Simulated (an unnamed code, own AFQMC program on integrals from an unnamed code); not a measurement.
# The arsenic atom (quartet): AFQMC on the coupled-cluster ladder, def2-TZVP, part 2 of 2

unnamed code, Gaussian basis, and an in-house AFQMC program on its integrals; all values are calculated; def2-TZVP, frozen cores. Earlier steps stand in the parts before.

## (14) Phaseless AFQMC, CISD trial on UHF

It reads the integrals that the CCSD(T) run on this determinant wrote.

Started as:

```console
$ afqmc ham --method phaseless --trial cisd --walkers 4000 --populations 20 --least-time 60 --time-step 0.005 --steps-per-block 50 --equilibration-blocks 28 --max-blocks 4000 --target-error 8e-05 --factor-cut 1e-05 --start spin_pure --seed 8313 --release-times 0.24,0.5,1,1.5 --release-step 0.02 --release-every 3 --taylor-order 6
```

Standard output:

```text
orbitals 34  electrons 4 1  factors 252 of 318
reference energy -2234.19416754 Eh
CCSD correlation -0.08590017 Eh in 8 cycles, weight of the determinant in the CISD state 0.9466
energy of the start -2234.280071 Eh
 block  time / (1/Eh)  mean weight  energy / Eh
     1     0.250  1.0001  -2234.280237
     2     0.500  0.9999  -2234.280806
     3     0.750  1.0000  -2234.281422
     4     1.000  0.9999  -2234.281947
     5     1.250  1.0000  -2234.282389
     6     1.500  1.0001  -2234.282786
     7     1.750  1.0000  -2234.282975
     8     2.000  0.9998  -2234.282967
     9     2.250  1.0001  -2234.283138
    10     2.500  0.9999  -2234.283225
    11     2.750  1.0000  -2234.283312
    12     3.000  1.0000  -2234.283461
    13     3.250  1.0000  -2234.283450
    14     3.500  1.0001  -2234.283532
    15     3.750  1.0000  -2234.283616
    16     4.000  1.0000  -2234.283443
    17     4.250  1.0000  -2234.283478
    18     4.500  1.0000  -2234.283469
    19     4.750  1.0000  -2234.283494
    20     5.000  1.0001  -2234.283391
    21     5.250  1.0000  -2234.283391
    22     5.500  1.0000  -2234.283526
    23     5.750  0.9999  -2234.283394
    24     6.000  1.0001  -2234.283382
    25     6.250  1.0000  -2234.283467
    26     6.500  1.0000  -2234.283540
    27     6.750  0.9999  -2234.283496
    28     7.000  0.9999  -2234.283497
    29     7.250  1.0001  -2234.283689
    30     7.500  0.9997  -2234.283664
    31     7.750  1.0000  -2234.283684
    32     8.000  1.0001  -2234.283867
    33     8.250  1.0000  -2234.283645
    34     8.500  1.0000  -2234.283647
    35     8.750  1.0000  -2234.283614
    36     9.000  1.0001  -2234.283604
    37     9.250  0.9999  -2234.283707
    38     9.500  1.0000  -2234.283540
    39     9.750  1.0000  -2234.283642
    40    10.000  1.0001  -2234.283653
    41    10.250  1.0000  -2234.283482
    42    10.500  1.0001  -2234.283582
    43    10.750  0.9999  -2234.283514
    44    11.000  1.0000  -2234.283469
    45    11.250  1.0002  -2234.283526
    46    11.500  1.0000  -2234.283491
    47    11.750  0.9999  -2234.283454
    48    12.000  0.9999  -2234.283537
    49    12.250  1.0001  -2234.283673
    50    12.500  1.0000  -2234.283475
    51    12.750  0.9999  -2234.283454
    52    13.000  0.9999  -2234.283450
    53    13.250  1.0001  -2234.283479
    54    13.500  0.9998  -2234.283449
    55    13.750  0.9999  -2234.283456
    56    14.000  1.0000  -2234.283341
    57    14.250  0.9998  -2234.283383
    58    14.500  1.0001  -2234.283352
    59    14.750  1.0000  -2234.283343
    60    15.000  1.0000  -2234.283469
    61    15.250  1.0001  -2234.283759
    62    15.500  0.9997  -2234.283619
    63    15.750  1.0002  -2234.283544
    64    16.000  1.0000  -2234.283280
    65    16.250  1.0000  -2234.283503
    66    16.500  0.9998  -2234.283489
    67    16.750  1.0000  -2234.283396
    68    17.000  1.0001  -2234.283424
    69    17.250  1.0003  -2234.283540
    70    17.500  1.0000  -2234.283671
    71    17.750  0.9998  -2234.283633
    72    18.000  0.9999  -2234.283673
    73    18.250  0.9999  -2234.283708
    74    18.500  0.9999  -2234.283746
    75    18.750  1.0000  -2234.283606
    76    19.000  1.0001  -2234.283614
    77    19.250  1.0001  -2234.283503
    78    19.500  1.0001  -2234.283529
error from the spread of 20 populations
released: time / (1/Eh)  energy / Eh  error  mean overlap
  0.24  -2234.283564  0.000038  1.0000
  0.50  -2234.283545  0.000030  1.0015
  1.00  -2234.283566  0.000025  1.0015
  1.50  -2234.283570  0.000019  1.0003
energy -2234.283551 +/- 0.000051 Eh
```

Hardware: 1 × NVIDIA H100 80GB HBM3 with 2 threads of AMD EPYC 7R13 (Zen 3), shared host.

Energy -60797.9527 ± 0.0014 eV. Caveats: constraint bias not in the error.

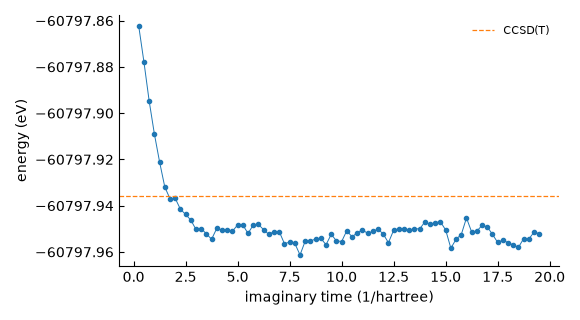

Block energies along the walk.

## (15) Phaseless AFQMC, single-determinant trial on UHF

It reads the integrals that the CCSD(T) run on this determinant wrote.

Started as:

```console
$ afqmc ham --method phaseless --trial hf --walkers 4000 --populations 20 --least-time 40 --time-step 0.005 --steps-per-block 20 --equilibration-blocks 112 --max-blocks 4000 --target-error 0.00042 --factor-cut 1e-05 --start spin_pure --seed 9633 --taylor-order 6
```

Standard output:

```text
orbitals 34  electrons 4 1  factors 252 of 318
reference energy -2234.19416754 Eh
CCSD correlation -0.08590017 Eh in 8 cycles, weight of the determinant in the CISD state 0.9466
energy of the start -2234.194170 Eh
 block  time / (1/Eh)  mean weight  energy / Eh
     1     0.100  1.0003  -2234.208973
     2     0.200  1.0004  -2234.220494
     3     0.300  1.0005  -2234.229769
     4     0.400  1.0004  -2234.237855
     5     0.500  1.0006  -2234.243942
     6     0.600  1.0004  -2234.249550
     7     0.700  1.0002  -2234.254257
     8     0.800  1.0002  -2234.257809
     9     0.900  1.0001  -2234.260550
    10     1.000  1.0000  -2234.263685
    11     1.100  1.0001  -2234.266042
    16     1.600  1.0001  -2234.275301
    21     2.100  1.0000  -2234.277900
    26     2.600  1.0000  -2234.279888
    31     3.100  0.9999  -2234.281875
    36     3.600  1.0001  -2234.280841
    41     4.100  1.0000  -2234.281435
    46     4.600  0.9998  -2234.281729
    51     5.100  1.0000  -2234.284836
    56     5.600  1.0001  -2234.285608
    61     6.100  0.9999  -2234.283992
    66     6.600  1.0000  -2234.284654
    71     7.100  1.0000  -2234.286556
    76     7.600  0.9999  -2234.284488
    81     8.100  1.0001  -2234.282345
    86     8.600  1.0001  -2234.283375
    91     9.100  1.0000  -2234.282275
    96     9.600  0.9999  -2234.283855
   101    10.100  1.0000  -2234.283811
   106    10.600  1.0000  -2234.283312
   111    11.100  1.0000  -2234.283614
   116    11.600  1.0000  -2234.283415
   121    12.100  0.9999  -2234.281708
   126    12.600  1.0001  -2234.282196
   131    13.100  1.0000  -2234.283353
   136    13.600  1.0000  -2234.283651
   141    14.100  1.0000  -2234.284193
   146    14.600  1.0001  -2234.283395
   151    15.100  1.0001  -2234.283203
   156    15.600  1.0001  -2234.284608
   161    16.100  1.0001  -2234.283681
   166    16.600  0.9998  -2234.282887
   171    17.100  0.9998  -2234.282575
   176    17.600  1.0000  -2234.281651
   181    18.100  1.0000  -2234.282536
   186    18.600  1.0000  -2234.283003
   191    19.100  0.9998  -2234.282402
   196    19.600  0.9999  -2234.281198
   201    20.100  1.0000  -2234.279824
   206    20.600  0.9999  -2234.281082
   211    21.100  1.0002  -2234.284156
   216    21.600  1.0001  -2234.283680
   221    22.100  0.9999  -2234.283591
error from the spread of 20 populations
energy -2234.282795 +/- 0.000396 Eh
```

Hardware: 1 × NVIDIA H100 80GB HBM3 with 2 threads of AMD EPYC 7R13 (Zen 3), shared host.

Energy -60797.9321 ± 0.0108 eV. Caveats: constraint bias not in the error.

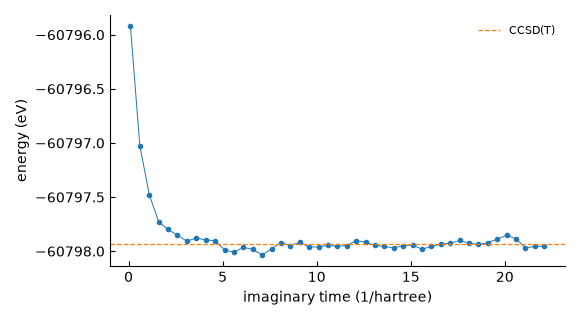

Block energies along the walk.

## (16) Free-projection AFQMC, CISD trial on UHF

It reads the integrals that the CCSD(T) run on this determinant wrote.

Started as:

```console
$ afqmc ham --method free --trial cisd --walkers 4000 --time-step 0.03 --max-blocks 4000 --target-error 0.00017 --factor-cut 1e-05 --seed 6663 --times 0,0.3,0.6,1.2,1.8,2.4,3.6,4.8,6 --taylor-order 8
```

Standard output:

```text
orbitals 34  electrons 4 1  factors 252 of 318
reference energy -2234.19416754 Eh
CCSD correlation -0.08590017 Eh in 8 cycles, weight of the determinant in the CISD state 0.9466
repeat  energy at the last time / Eh  error
    10  -2234.283629  0.000037
    20  -2234.283609  0.000029
    30  -2234.283598  0.000022
time / (1/Eh)  energy / Eh  error  mean overlap
  0.00  -2234.280066  0.000002  1.0564
  0.30  -2234.282008  0.000009  1.0555
  0.60  -2234.282800  0.000013  1.0551
  1.20  -2234.283356  0.000015  1.0550
  1.80  -2234.283497  0.000016  1.0557
  2.40  -2234.283558  0.000020  1.0560
  3.60  -2234.283593  0.000020  1.0553
  4.80  -2234.283635  0.000044  1.0556
  6.00  -2234.283606  0.000022  1.0551
energy -2234.283606 +/- 0.000022 Eh
```

Energy -60797.9542 ± 0.0006 eV. Caveats: remainder of the start not in the error.

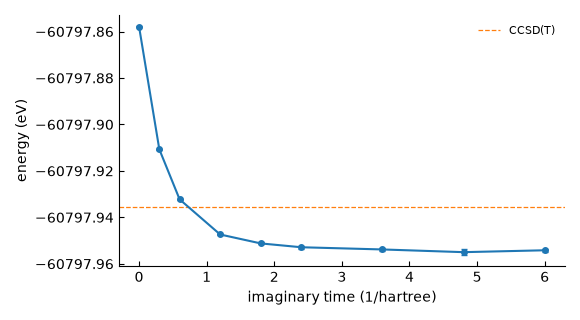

Energy against projection time, with error bars.

## (17) AFQMC on the ladder

The full CI on restricted orbitals is not used as the yardstick for these unrestricted rows.

On the UHF determinant, counted from CCSDTQ (a yardstick, not exact):

| level | energy (eV) | from CCSDTQ (meV) | statistical error (meV) |
| --- | --- | --- | --- |
| HF | -60795.5204 | +2432.9 |  |
| MP2 | -60797.4720 | +481.4 |  |
| CCSD | -60797.8579 | +95.5 |  |
| CCSD(T) | -60797.9357 | +17.7 |  |
| CCSDT(Q) | -60797.9531 | +0.3 |  |
| CCSDTQ | -60797.9534 | 0.0 |  |
| Phaseless AFQMC, CISD trial, step 0.005, 4000 walkers | -60797.9527 | +0.7 | 1.4 |
| Phaseless AFQMC, single-determinant trial, step 0.005, 4000 walkers | -60797.9321 | +21.2 | 10.8 |
| Free-projection AFQMC, CISD trial, step 0.03, 4000 walkers | -60797.9542 | -0.8 | 0.6 |

The functionals' totals stand on their own zeros and serve differences with other points: PBE -60830.244 eV; r2SCAN -60839.201 eV; PBE0 -60832.116 eV; B3LYP -60840.544 eV; wB97M-V -60836.145 eV; B2PLYP -60828.333 eV.

## (18) Results

What follows sums up all 2 parts.

| quantity | value |
| --- | --- |
| CCSD(T) on UHF from CCSDTQ | +17.7 meV |
| Phaseless AFQMC, CISD trial on UHF from CCSDTQ | +0.7 ± 1.4 meV |
| Phaseless AFQMC, single-determinant trial on UHF from CCSDTQ | +21.2 ± 10.8 meV |
| Free-projection AFQMC, CISD trial on UHF from CCSDTQ | -0.8 ± 0.6 meV |

What this shows: On UHF the phaseless walk with the CISD trial lies +0.7 meV from CCSDTQ, within three error bars. Free projection has no constraint; at the last time it gives -0.8 ± 0.6 meV, and from a start that isn't spin pure other spins can mix in. Error bars are statistical and leave out the constraint, the time step and what remains of the start.
